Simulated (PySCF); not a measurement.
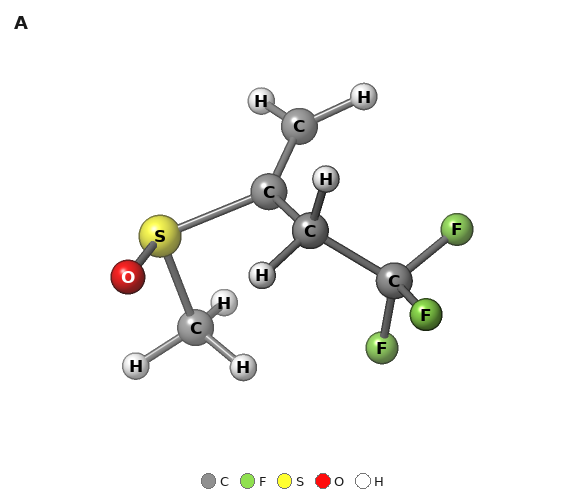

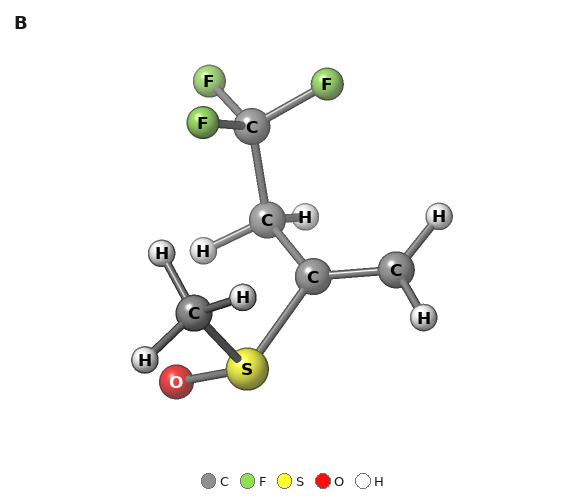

Depth is shown by fading: the farther an atom, the more it takes the colour of the background. Computed geometry: PBE0-D3(BJ)/def2-SVP optimisation. No frequency run is at hand to confirm it as a minimum.

### How are A and B related: the same structure turned, mirror images, conformers, diastereomers or constitutional isomers?

They are the same structure, C5H7F3OS (C=C(CC(F)(F)F)[S@@](C)=O), seen from two directions: a rotation takes one into the other. The geometry is chiral (C1), so its mirror image would differ.

Time and hardware: the PBE0-D3(BJ)/def2-SVP geometry optimisation behind this (17 atoms in its input) took 4 min (wall time) on one thread (processor not recorded).
